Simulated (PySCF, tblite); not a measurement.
# SiH₄O: bond homolysis

Wanted: bond homolysis for SiH₄O (`O[SiH3]`).

Computed with tblite 0.8.0 and PySCF 2.14.0 and routines of our own; the level stands in each step. Atoms count from 0.

## 1. The starting structure

6 atoms, charge 0, multiplicity 1; geometry from: start built from the parent or by distance geometry.

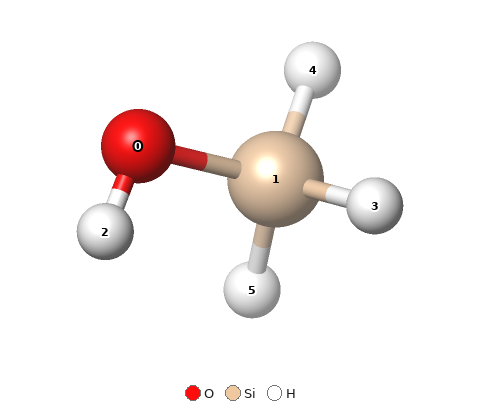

The starting geometry (oxygen red, silicon light orange, hydrogen white).

## 2. Relaxing the molecule with GFN2-xTB

What the job is given:

```
{"job": {"kind": "relax", "xc": "GFN2-xTB", "basis": "xTB"}, "charge": 0, "multiplicity": 1}
O      1.189200    -0.611800    -0.282200
Si    -0.422700     0.001100    -0.017000
H      1.794200     0.121600     0.038300
H     -0.698100    -0.173800     1.403300
H     -1.402700    -0.746200    -0.804300
H     -0.453700     1.413100    -0.381300
```

The run is started by

```sh
$ OMP_NUM_THREADS=1 python redox_run.py task.json out
```

This one command runs all jobs of the session in turn.

What it wrote:

```text
step      E/eV     max force
  0    -214.20208    2.930
  1    -214.35973    1.676
  2    -214.41003    0.979
  3    -214.42318    0.541
  4    -214.44614    0.302
  5    -214.45419    0.356
  6    -214.46831    0.410
  7    -214.47766    0.311
  8    -214.48310    0.224
  9    -214.48692    0.195
 10    -214.49094    0.243
 11    -214.49491    0.231
 12    -214.49829    0.147
 13    -214.49986    0.095
 14    -214.50040    0.073
 15    -214.50090    0.068
 16    -214.50157    0.079
 17    -214.50213    0.072
 18    -214.50239    0.043
 19    -214.50249    0.033
 20    -214.50257    0.038
 21    -214.50272    0.054
 22    -214.50302    0.082
 23    -214.50348    0.109
 24    -214.50398    0.094
 25    -214.50436    0.035
 26    -214.50445    0.019
 27    -214.50449    0.019
 28    -214.50453    0.017
 29    -214.50459    0.027
 30    -214.50462    0.011
 31    -214.50463    0.004
```

Step by step:

```
step  energy from step 0 (eV)  largest force (eV/Å)
   0                   0.0000                2.9298
   1                  -0.1577                1.6760
   2                  -0.2080                0.9793
   3                  -0.2211                0.5405
   4                  -0.2441                0.3025
   5                  -0.2521                0.3555
   6                  -0.2662                0.4099
   7                  -0.2756                0.3115
   8                  -0.2810                0.2240
   9                  -0.2848                0.1950
  10                  -0.2889                0.2426
  11                  -0.2928                0.2312
  12                  -0.2962                0.1473
  13                  -0.2978                0.0951
  14                  -0.2983                0.0728
  15                  -0.2988                0.0676
  16                  -0.2995                0.0792
  17                  -0.3000                0.0718
  18                  -0.3003                0.0434
  19                  -0.3004                0.0329
  20                  -0.3005                0.0383
  21                  -0.3006                0.0544
  22                  -0.3009                0.0816
  23                  -0.3014                0.1092
  24                  -0.3019                0.0937
  25                  -0.3023                0.0350
  26                  -0.3024                0.0194
  27                  -0.3024                0.0193
  28                  -0.3024                0.0175
  29                  -0.3025                0.0267
  30                  -0.3025                0.0110
  31                  -0.3025                0.0042
```

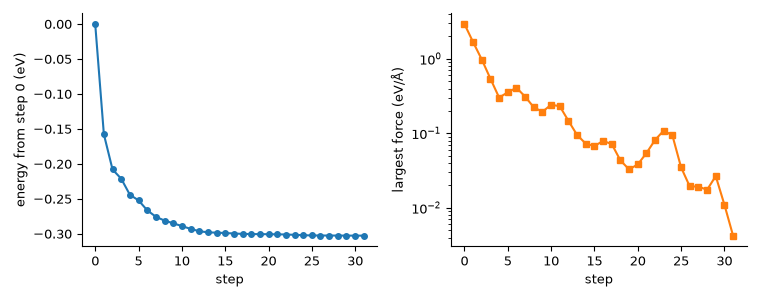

Energy and force, step by step.

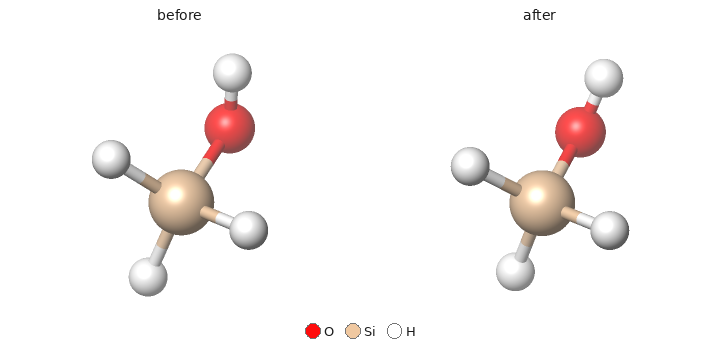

Before and after, at one scale.

Close pairs (by a distance rule), those that changed most:

| bond | before (Å) | after (Å) | change (Å) |
| --- | --- | --- | --- |
| O0–Si1 | 1.745 | 1.625 | -0.120 |
| O0–H2 | 1.003 | 0.953 | -0.051 |
| Si1–H4 | 1.462 | 1.453 | -0.009 |
| Si1–H3 | 1.457 | 1.464 | +0.007 |
| Si1–H5 | 1.459 | 1.464 | +0.006 |

The next job starts from the end point, and lists it.

## 3. Vibrational analysis with GFN2-xTB

What the job is given:

```
{"job": {"kind": "ir", "xc": "GFN2-xTB", "basis": "xTB"}, "charge": 0, "multiplicity": 1}
O      1.073821    -0.475132    -0.349095
Si    -0.424020     0.047714     0.002974
H      1.851800    -0.093592     0.046738
H     -0.694750    -0.114958     1.432927
H     -1.235713    -0.823022    -0.830645
H     -0.564894     1.462970    -0.346049
```

What it wrote:

```text
mode    cm-1     km/mol
  1     276.2    104.87
  2     589.9     52.32
  3     610.0    102.25
  4     768.8    216.37
  5     789.1    200.26
  6     807.7    209.11
  7     836.0    320.20
  8     897.3    189.38
  9    2234.4    462.01
 10    2263.1    226.81
 11    2351.0    248.60
 12    3681.3     10.78
ZPE 96.328  H(298)-E 109.237  G(298)-E 32.458 kJ/mol  S 257.52 J/(mol K)
```

Which atoms move in the most intense modes:

| cm⁻¹ | km/mol | atoms |
| --- | --- | --- |
| 769 | 216.4 | H4 61 %, H3 18 %, H5 16 % |
| 789 | 200.3 | H2 36 %, H4 23 %, H5 18 %, H3 17 % |
| 808 | 209.1 | H2 34 %, H5 22 %, H3 21 %, O0 13 % |
| 836 | 320.2 | H3 41 %, H5 41 % |
| 897 | 189.4 | O0 55 %, Si1 37 % |
| 2234 | 462.0 | H5 48 %, H3 48 % |
| 2263 | 226.8 | H3 49 %, H5 48 % |
| 2351 | 248.6 | H4 96 % |

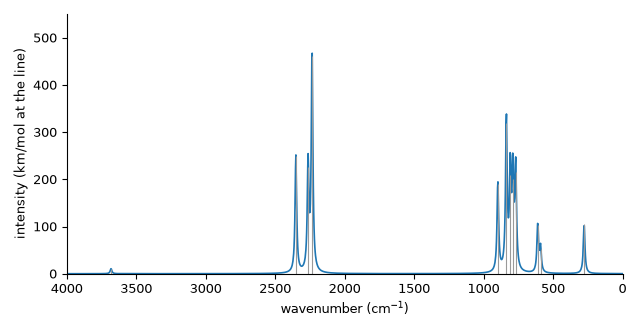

The infrared spectrum from these modes, unscaled. Lines are broadened to a width of 14 cm⁻¹ (Lorentzian).

## 4. Optimising the geometry at PBE0-D3(BJ)/def2-SVP

Settings changed since step 3:

```diff
@@ -1,2 +1,2 @@
-{"job": {"kind": "ir", "xc": "GFN2-xTB", "basis": "xTB"}, "charge": 0, "multiplicity": 1}
+{"job": {"xc": "PBE0", "basis": "def2-SVP", "d3": "d3bj", "grid": 1, "kind": "geom"}, "charge": 0, "multiplicity": 1}
 O      1.073821    -0.475132    -0.349095
```

What it wrote:

```text
step   0  E = -366.78199353  max force = 0.022862
step   1  E = -366.78561643  max force = 0.002871
step   2  E = -366.78573468  max force = 0.000289
step   3  E = -366.78573696  max force = 0.000095
optimisation converged
```

It took 2.5 s on 1 thread of Arm Neoverse V1, shared host.

Step by step:

```
step  energy from step 0 (eV)  largest force component (eV/Å)
   0                   0.0000                          1.1756
   1                  -0.0986                          0.1476
   2                  -0.1018                          0.0149
   3                  -0.1019                          0.0049
```

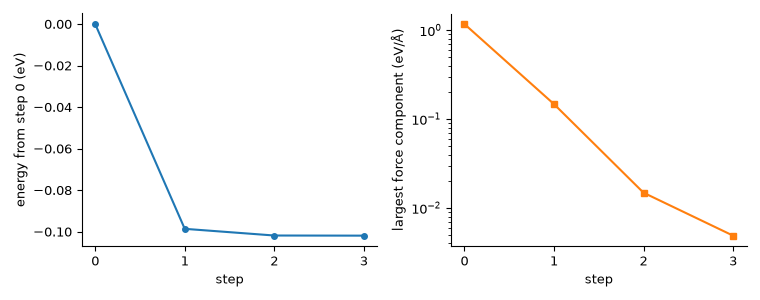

Energy and largest force along the relaxation.

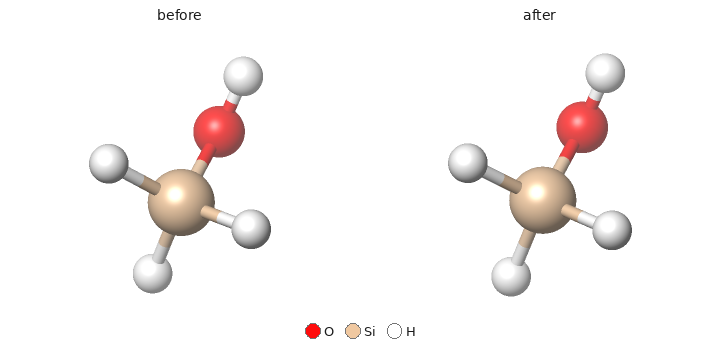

The geometry before (left) and after (right).

Close pairs (by a distance rule), those that changed most:

```csv
bond,before (Å),after (Å),change (Å)
O0–Si1,1.625,1.666,+0.040
Si1–H4,1.453,1.487,+0.034
Si1–H5,1.464,1.498,+0.033
Si1–H3,1.464,1.497,+0.033
O0–H2,0.953,0.961,+0.008
```

The next job starts from the end point, and lists it.

```csv
at the end point,value
point group (found at 0.08 Å tolerance),Cs
"rotational constants (GHz, main isotopes)","76.274, 13.589, 13.327"
dipole moment (D),1.40
```

## 5. Harmonic vibrations (SiH4O): PBE0-D3(BJ)/def2-SVP

What the job is given:

```
{"job": {"xc": "PBE0", "basis": "def2-SVP", "d3": "d3bj", "grid": 2, "kind": "hessian"}, "charge": 0, "multiplicity": 1}
O      1.147100    -0.503583    -0.360354
Si    -0.392260     0.029204    -0.013096
H      1.872152    -0.058344     0.086546
H     -0.723548    -0.127605     1.438836
H     -1.314831    -0.806825    -0.826649
H     -0.579125     1.471773    -0.369080
```

What it wrote:

```text
coarse grid: 5192 points
cycle   1  E = -366.6515483657  dE = -2.972e-02  |g| = 6.655e-01  |ddm| = 2.105e+00
cycle   2  E = -366.5114789476  dE =  1.401e-01  |g| = 1.067e+00  |ddm| = 1.348e+00
cycle   3  E = -366.7346145971  dE = -2.231e-01  |g| = 4.358e-02  |ddm| = 9.363e-01
cycle   4  E = -366.7350850520  dE = -4.705e-04  |g| = 7.073e-03  |ddm| = 5.135e-02
cycle   5  E = -366.7350960686  dE = -1.102e-05  |g| = 8.487e-04  |ddm| = 7.037e-03
cycle   6  E = -366.7350962767  dE = -2.081e-07  |g| = 1.826e-04  |ddm| = 1.427e-03
final grid: 44624 points
cycle   7  E = -366.7857170705  dE = -5.553e-06  |g| = 3.932e-03  |ddm| = 9.534e-03
cycle   8  E = -366.7857133608  dE =  3.710e-06  |g| = 5.944e-03  |ddm| = 7.089e-03
cycle   9  E = -366.7857199549  dE = -6.594e-06  |g| = 7.885e-05  |ddm| = 4.238e-03
cycle  10  E = -366.7857199568  dE = -1.857e-09  |g| = 2.694e-05  |ddm| = 1.241e-04
cycle  11  E = -366.7857199570  dE = -2.123e-10  |g| = 3.273e-06  |ddm| = 3.772e-05
cycle  12  E = -366.7857199570  dE = -3.865e-12  |g| = 7.682e-07  |ddm| = 5.293e-06
converged SCF energy = -366.7857199570

mode    cm-1
  1     219.7
  2     680.7
  3     722.2
  4     842.4
  5     901.6
  6     934.8
  7     957.1
  8    1010.6
  9    2211.5
 10    2218.4
 11    2273.4
 12    3939.5
ZPE 101.156  H(298)-E 113.704  G(298)-E 37.043 kJ/mol  S 257.12 J/(mol K)
```

Run time: 11 s. Hardware: 1 thread of Arm Neoverse V1, shared host; peak memory 0.67 GiB.

Zero-point energy 101.16 kJ/mol (xTB gave 96.33).

## 6. Single point (SiH4O): PBE0-D3(BJ)/def2-TZVP

Geometry: PBE0-D3(BJ)/def2-SVP.

What the job is given:

```
{"job": {"kind": "sp", "xc": "PBE0", "basis": "def2-TZVP", "d3": "d3bj", "grid": 2}, "charge": 0, "multiplicity": 1}
O      1.147100    -0.503583    -0.360354
Si    -0.392260     0.029204    -0.013096
H      1.872152    -0.058344     0.086546
H     -0.723548    -0.127605     1.438836
H     -1.314831    -0.806825    -0.826649
H     -0.579125     1.471773    -0.369080
```

What it wrote:

```text
coarse grid: 5192 points
cycle   1  E = -366.9047122529  dE = -3.357e-02  |g| = 6.981e-01  |ddm| = 1.649e+00
cycle   2  E = -366.7379008753  dE =  1.668e-01  |g| = 1.168e+00  |ddm| = 9.782e-01
cycle   3  E = -366.9895478983  dE = -2.516e-01  |g| = 5.078e-02  |ddm| = 6.864e-01
cycle   4  E = -366.9901039988  dE = -5.561e-04  |g| = 9.815e-03  |ddm| = 3.672e-02
cycle   5  E = -366.9901209117  dE = -1.691e-05  |g| = 1.269e-03  |ddm| = 5.878e-03
cycle   6  E = -366.9901213248  dE = -4.132e-07  |g| = 2.886e-04  |ddm| = 1.286e-03
final grid: 44624 points
cycle   7  E = -366.9892643301  dE = -1.208e-05  |g| = 3.790e-03  |ddm| = 8.141e-03
cycle   8  E = -366.9892610669  dE =  3.263e-06  |g| = 5.702e-03  |ddm| = 4.256e-03
cycle   9  E = -366.9892665455  dE = -5.479e-06  |g| = 2.731e-04  |ddm| = 2.754e-03
cycle  10  E = -366.9892665574  dE = -1.187e-08  |g| = 3.992e-05  |ddm| = 1.447e-04
cycle  11  E = -366.9892665576  dE = -2.278e-10  |g| = 5.459e-06  |ddm| = 2.674e-05
converged SCF energy = -366.9892665576
```

Run time: 1 s. Hardware: 1 thread of Arm Neoverse V1, shared host.

## 7. Relaxing the molecule with GFN2-xTB

This step treats SiH₃O radical, labelled `O[SiH2]` (the label fixes atoms and charge, not where charge and spin sit).

What the job is given:

```
{"job": {"kind": "relax", "xc": "GFN2-xTB", "basis": "xTB"}, "charge": 0, "multiplicity": 2}
O      1.163300    -0.509700    -0.365600
Si    -0.403000     0.037900    -0.036100
H      1.889600    -0.066000     0.089700
H     -1.317300    -0.792200    -0.847300
H     -0.582300     1.467900    -0.357700
```

What it wrote:

```text
step      E/eV     max force
  0    -198.64921    1.177
  1    -198.68160    0.708
  2    -198.69963    0.492
  3    -198.70309    0.277
  4    -198.70792    0.242
  5    -198.71158    0.300
  6    -198.71884    0.287
  7    -198.72133    0.155
  8    -198.72201    0.059
  9    -198.72225    0.056
 10    -198.72248    0.071
 11    -198.72278    0.072
 12    -198.72295    0.040
 13    -198.72299    0.016
 14    -198.72300    0.014
 15    -198.72302    0.013
 16    -198.72304    0.019
 17    -198.72306    0.020
 18    -198.72308    0.012
 19    -198.72308    0.005
```

Along the way:

```csv
step,energy from step 0 (eV),largest force (eV/Å)
0,0.0000,1.1772
1,-0.0324,0.7079
2,-0.0504,0.4917
3,-0.0539,0.2767
4,-0.0587,0.2423
5,-0.0624,0.2998
6,-0.0696,0.2872
7,-0.0721,0.1552
8,-0.0728,0.0589
9,-0.0730,0.0561
10,-0.0733,0.0707
11,-0.0736,0.0722
12,-0.0737,0.0402
13,-0.0738,0.0159
14,-0.0738,0.0136
15,-0.0738,0.0131
16,-0.0738,0.0188
17,-0.0738,0.0197
18,-0.0739,0.0118
19,-0.0739,0.0052
```

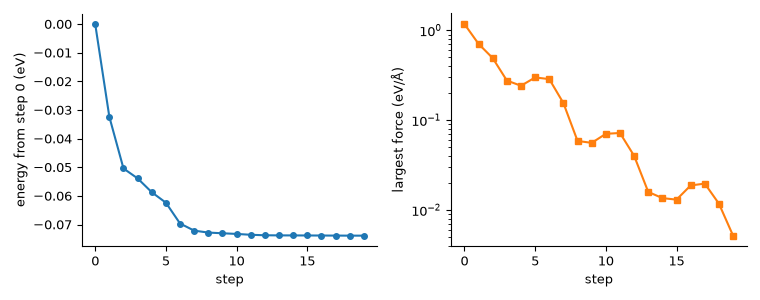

Energy and force, step by step.

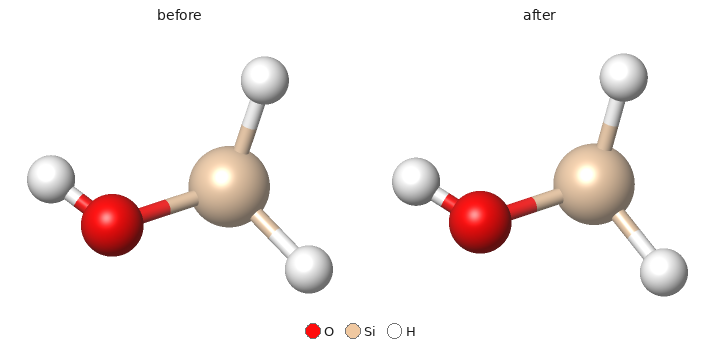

The geometry before (left) and after (right).

Close pairs (by a distance rule), those that changed most:

```
  bond  before (Å)  after (Å)  change (Å)
O0–Si1       1.692      1.639      -0.053
Si1–H3       1.478      1.448      -0.029
Si1–H4       1.477      1.458      -0.018
 O0–H2       0.965      0.952      -0.013
```

The end geometry stands in the next job.

## 8. Harmonic vibrations with GFN2-xTB

What the job is given:

```
{"job": {"kind": "ir", "xc": "GFN2-xTB", "basis": "xTB"}, "charge": 0, "multiplicity": 2}
O      1.088897    -0.475641    -0.350946
Si    -0.428413     0.064912    -0.048696
H      1.860195    -0.096051     0.057571
H     -1.230252    -0.845683    -0.839300
H     -0.540147     1.490393    -0.335633
```

What it wrote:

```text
mode    cm-1     km/mol
  1     221.2    107.02
  2     563.5     38.25
  3     634.3    101.41
  4     720.0    111.34
  5     782.5    292.44
  6     865.8    168.00
  7    2272.6    379.38
  8    2374.3    350.78
  9    3696.9     13.78
ZPE 72.561  H(298)-E 85.369  G(298)-E 7.426 kJ/mol  S 261.42 J/(mol K)
```

The strongest bands and the atoms that carry them (share of the mass-weighted mode):

```csv
cm⁻¹,km/mol,atoms
221,107.0,H2 78 %
564,38.2,"H3 55 %, H4 25 %, H2 12 %"
634,101.4,"H4 60 %, H3 26 %"
720,111.3,"H4 52 %, H3 43 %"
782,292.4,"H2 69 %, O0 17 %"
866,168.0,"O0 53 %, Si1 36 %, H2 10 %"
2273,379.4,H4 97 %
2374,350.8,H3 97 %
```

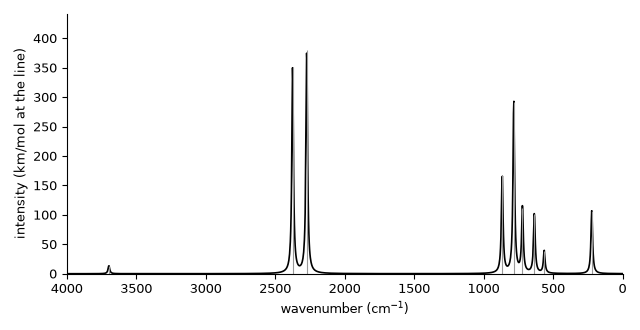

The infrared spectrum from these modes, unscaled. Lines are broadened to a width of 14 cm⁻¹ (Lorentzian).

## 9. Geometry optimisation at PBE0-D3(BJ)/def2-SVP

This step treats SiH₃O radical, labelled `O[SiH2]` (the label fixes atoms and charge, not where charge and spin sit).

What the job is given:

```
{"job": {"xc": "PBE0", "basis": "def2-SVP", "d3": "d3bj", "grid": 1, "kind": "geom"}, "charge": 0, "multiplicity": 2}
O      1.088897    -0.475641    -0.350946
Si    -0.428413     0.064912    -0.048696
H      1.860195    -0.096051     0.057571
H     -1.230252    -0.845683    -0.839300
H     -0.540147     1.490393    -0.335633
```

What it wrote:

```text
step   0  E = -366.13513084  max force = 0.019483
step   1  E = -366.13854333  max force = 0.002637
step   2  E = -366.13876212  max force = 0.000545
step   3  E = -366.13876509  max force = 0.000059
optimisation converged
```

It took 3.3 s on 1 thread of Arm Neoverse V1, shared host.

Relaxation path:

```
step  energy from step 0 (eV)  largest force component (eV/Å)
   0                   0.0000                          1.0019
   1                  -0.0929                          0.1356
   2                  -0.0988                          0.0280
   3                  -0.0989                          0.0030
```

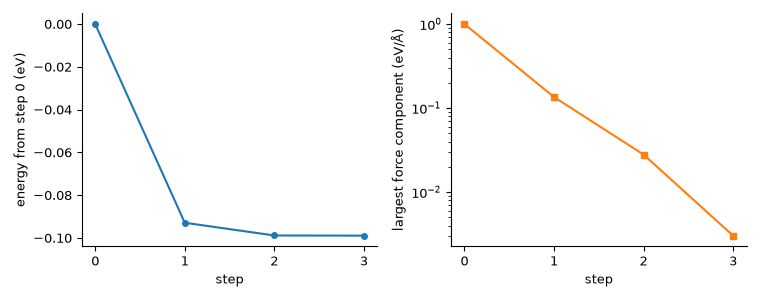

Energy and largest force along the relaxation.

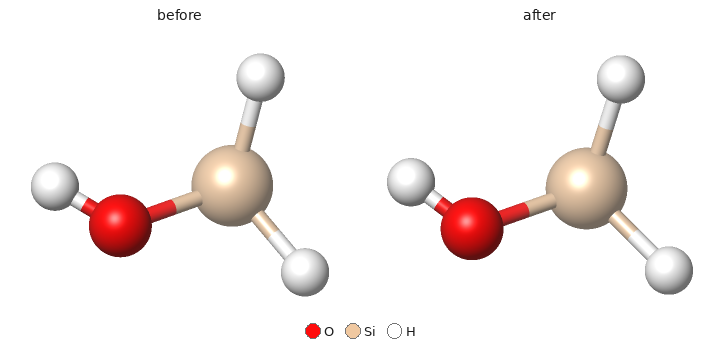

The geometry before (left) and after (right).

Distances of close pairs at the start and the end, largest changes first:

| bond | before (Å) | after (Å) | change (Å) |
| --- | --- | --- | --- |
| Si1–H4 | 1.458 | 1.506 | +0.047 |
| Si1–H3 | 1.448 | 1.494 | +0.046 |
| O0–Si1 | 1.639 | 1.671 | +0.032 |
| O0–H2 | 0.952 | 0.962 | +0.010 |

The end geometry stands in the next job.

| at the end point | value |
| --- | --- |
| point group (found at 0.08 Å tolerance) | C1 |
| rotational constants (GHz, main isotopes) | 110.2, 14.771, 13.717 |
| dipole moment (D) | 1.41 |
| ⟨S²⟩ | 0.752 |

## 10. Harmonic vibrations (SiH3O radical, O[SiH2]): PBE0-D3(BJ)/def2-SVP

What the job is given:

```
{"job": {"xc": "PBE0", "basis": "def2-SVP", "d3": "d3bj", "grid": 2, "kind": "hessian"}, "charge": 0, "multiplicity": 2}
O      1.150949    -0.516498    -0.333131
Si    -0.399111     0.029351    -0.031031
H      1.862117    -0.046546     0.112706
H     -1.300269    -0.809540    -0.877580
H     -0.563244     1.482394    -0.390467
```

What it wrote:

```text
coarse grid: 4576 points
cycle   1  E = -365.9994296946  dE =  3.344e-02  |g| = 4.759e-01  |ddm| = 1.496e+00
cycle   2  E = -365.7790742601  dE =  2.204e-01  |g| = 8.638e-01  |ddm| = 1.033e+00
cycle   3  E = -366.0871155647  dE = -3.080e-01  |g| = 4.351e-02  |ddm| = 7.589e-01
cycle   4  E = -366.0881725779  dE = -1.057e-03  |g| = 8.417e-03  |ddm| = 5.953e-02
cycle   5  E = -366.0882198004  dE = -4.722e-05  |g| = 1.385e-03  |ddm| = 1.150e-02
cycle   6  E = -366.0882224292  dE = -2.629e-06  |g| = 5.032e-04  |ddm| = 3.576e-03
final grid: 39256 points
cycle   7  E = -366.1387435176  dE = -5.977e-06  |g| = 2.464e-03  |ddm| = 6.640e-03
cycle   8  E = -366.1387400348  dE =  3.483e-06  |g| = 3.902e-03  |ddm| = 4.626e-03
cycle   9  E = -366.1387458334  dE = -5.799e-06  |g| = 8.608e-05  |ddm| = 2.793e-03
cycle  10  E = -366.1387458389  dE = -5.484e-09  |g| = 2.525e-05  |ddm| = 1.795e-04
cycle  11  E = -366.1387458395  dE = -6.170e-10  |g| = 5.655e-06  |ddm| = 5.272e-05
cycle  12  E = -366.1387458395  dE = -5.593e-11  |g| = 1.857e-06  |ddm| = 1.816e-05
converged SCF energy = -366.1387458395

mode    cm-1
  1     287.5
  2     678.3
  3     773.6
  4     842.8
  5     888.9
  6     923.3
  7    2148.2
  8    2226.4
  9    3929.3
ZPE 75.953  H(298)-E 88.014  G(298)-E 11.195 kJ/mol  S 257.65 J/(mol K)
```

Wall time 16 s (1 thread of Arm Neoverse V1, shared host); peak memory 0.65 GiB.

Zero-point energy 75.95 kJ/mol (xTB gave 72.56).

## 11. Single point (SiH₃O radical, O[SiH2]): PBE0-D3(BJ)/def2-TZVP

Geometry: PBE0-D3(BJ)/def2-SVP.

What the job is given:

```
{"job": {"kind": "sp", "xc": "PBE0", "basis": "def2-TZVP", "d3": "d3bj", "grid": 2}, "charge": 0, "multiplicity": 2}
O      1.150949    -0.516498    -0.333131
Si    -0.399111     0.029351    -0.031031
H      1.862117    -0.046546     0.112706
H     -1.300269    -0.809540    -0.877580
H     -0.563244     1.482394    -0.390467
```

What it wrote:

```text
coarse grid: 4576 points
cycle   1  E = -366.2505124533  dE =  3.299e-02  |g| = 4.987e-01  |ddm| = 1.189e+00
cycle   2  E = -366.0093931358  dE =  2.411e-01  |g| = 9.233e-01  |ddm| = 7.242e-01
cycle   3  E = -366.3405932137  dE = -3.312e-01  |g| = 4.810e-02  |ddm| = 5.284e-01
cycle   4  E = -366.3417901850  dE = -1.197e-03  |g| = 1.056e-02  |ddm| = 4.713e-02
cycle   5  E = -366.3418559811  dE = -6.580e-05  |g| = 1.952e-03  |ddm| = 1.104e-02
cycle   6  E = -366.3418600808  dE = -4.100e-06  |g| = 7.033e-04  |ddm| = 3.810e-03
final grid: 39256 points
cycle   7  E = -366.3409913416  dE = -1.323e-05  |g| = 2.127e-03  |ddm| = 5.677e-03
cycle   8  E = -366.3409892522  dE =  2.089e-06  |g| = 3.194e-03  |ddm| = 2.372e-03
cycle   9  E = -366.3409927368  dE = -3.485e-06  |g| = 2.474e-04  |ddm| = 1.559e-03
cycle  10  E = -366.3409927612  dE = -2.448e-08  |g| = 3.691e-05  |ddm| = 1.723e-04
cycle  11  E = -366.3409927624  dE = -1.146e-09  |g| = 9.714e-06  |ddm| = 4.580e-05
converged SCF energy = -366.3409927624
```

Run time: 1.4 s. Hardware: 1 thread of Arm Neoverse V1, shared host.

[end of part 1 of 3]
